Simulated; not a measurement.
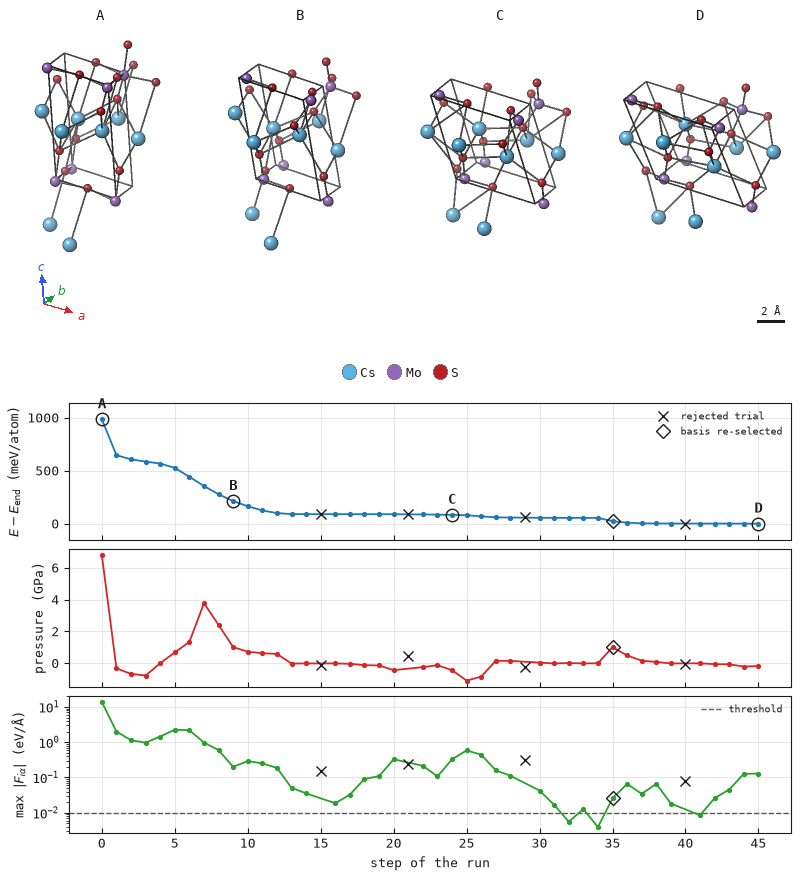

Frames of a relaxation of solid Cs2MoS4 (built on the Li2VF4-139 type type), marked on the history of the run. The picture is a ball-and-stick view of the cell of the calculation, reduced to other axes, seen slightly off an axis. Lengths and directions refer to the drawn axes.

Case: shaken.

Computed with DFT, PBEsol, plane waves, PAW. Settings: plane-wave cutoff 420 eV; k-point mesh 6 × 6 × 6; occupations fermi dirac; smearing width 0.05 eV; no spin polarisation; cell and atoms relaxed; force threshold 0.01 eV/Å; at most 120 steps.

Describe the path.

Answer. The run was cut off at its time limit before the relaxation converged, so the last structure is only a point on the way. The atom that moves furthest relative to the cell is an S atom (1.97 Å along [−3 3 −1]). Largest moves by element: S 1.97 Å, Cs 1.25 Å, Mo 0.86 Å. The drawn cell changes as follows: a 4.845 → 7.029 Å (+45.1 %), b 4.926 → 5.895 Å (+19.7 %), c 9.474 → 7.116 Å (−24.9 %), α 104.8° → 107.7°, β 104.5° → 119.6°, γ 90.7° → 87.9°; the volume changes by +14.6 %. Among the contacts that change: Mo–S 2.421 → 5.358 Å, Mo–S 2.370 → 5.016 Å, Cs–S 6.320 → 3.887 Å, Cs–S 5.803 → 3.550 Å. New bonds form, among them: Cs–S (4.72 → 3.52 Å), Cs–S (5.23 → 3.73 Å), Cs–S (5.69 → 3.71 Å), Cs–S (5.80 → 3.55 Å). Bonds break, among them: Mo–S (2.37 → 5.02 Å), Mo–S (2.42 → 5.36 Å). Bond angles that change, for instance: S–Cs–S 89.1° → 168.1°, Cs–S–Cs 89.1° → 168.1°, Cs–S–Cs 88.6° → 162.8°. The space group stays P1 (No. 1). The energy falls by 985 meV per atom in 40 accepted moves (45 points after the start). The largest force component goes from 14 to 0.13 eV/Å. The pressure goes from 6.78 to −0.18 GPa. The line search rejected the trial steps at points 15, 21, 29, 40 of the run. The SCF was repeated once at an unchanged geometry on a basis and grid sized afresh for the cell, which shifted the energy by 31.5 meV per atom at most. From step 0 to 9: the Mo atom moves most (0.75 Å), volume +12.7 %, energy −772 meV per atom. From step 9 to 24: an S atom moves most (1.01 Å), volume +4.0 %, energy −130 meV per atom. From step 24 to 45: S atoms move most (0.94 Å), volume −2.1 %, energy −82.9 meV per atom.

| step | E − E(0), meV/atom | largest force component, eV/Å | pressure, GPa | volume, Å³/atom | note |
| --- | --- | --- | --- | --- | --- |
| 0 | 0.00 | 13.8968 | 6.78 | 30.137 |  |
| 1 | -338.17 | 1.9976 | -0.32 | 30.603 |  |
| 2 | -377.96 | 1.1398 | -0.67 | 30.179 |  |
| 3 | -398.64 | 0.9668 | -0.77 | 29.537 |  |
| 4 | -417.39 | 1.4499 | 0.00 | 29.206 |  |
| 5 | -457.55 | 2.2572 | 0.68 | 29.225 |  |
| 6 | -542.10 | 2.1884 | 1.35 | 29.619 |  |
| 7 | -629.33 | 0.9751 | 3.77 | 30.213 |  |
| 8 | -707.10 | 0.5956 | 2.41 | 32.221 |  |
| 9 | -771.66 | 0.1996 | 1.01 | 33.958 |  |
| 10 | -820.10 | 0.2912 | 0.73 | 35.027 |  |
| 12 | -884.59 | 0.1867 | 0.59 | 35.614 |  |
| 14 | -894.81 | 0.0354 | -0.01 | 36.219 |  |
| 16 | -894.96 | 0.0186 | -0.01 | 36.242 |  |
| 17 | -895.00 | 0.0327 | -0.03 | 36.231 |  |
| 19 | -895.19 | 0.1091 | -0.14 | 36.127 |  |
| 21 | -894.43 | 0.2470 | 0.46 | 35.648 | rejected |
| 23 | -899.72 | 0.1074 | -0.12 | 35.557 |  |
| 25 | -905.18 | 0.5834 | -1.09 | 34.811 |  |
| 27 | -924.48 | 0.1596 | 0.16 | 32.564 |  |
| 28 | -926.96 | 0.1119 | 0.15 | 32.609 |  |
| 30 | -928.93 | 0.0427 | 0.04 | 32.577 |  |
| 32 | -929.59 | 0.0056 | 0.01 | 32.482 |  |
| 34 | -929.61 | 0.0039 | 0.00 | 32.445 |  |
| 36 | -974.79 | 0.0657 | 0.49 | 33.141 |  |
| 38 | -982.68 | 0.0660 | 0.08 | 34.175 |  |
| 39 | -983.27 | 0.0182 | -0.01 | 34.387 |  |
| 41 | -983.40 | 0.0085 | 0.00 | 34.404 |  |
| 43 | -983.66 | 0.0456 | -0.07 | 34.501 |  |
| 45 | -984.64 | 0.1289 | -0.18 | 34.552 |  |

Cost: the PBEsol relaxation behind this (7 atoms in its input) was stopped at its time limit after 15 min of wall time on 4 threads of Arm Neoverse V1, with a peak memory of 1.1 GiB. Launch command: `dft run input.yaml --threads 4 --pin off --max-ram 4608MiB --backend cpu --events-out ev --progress --plain --runs-dir out`. The host was shared, so the time is rough. The program was a development build.
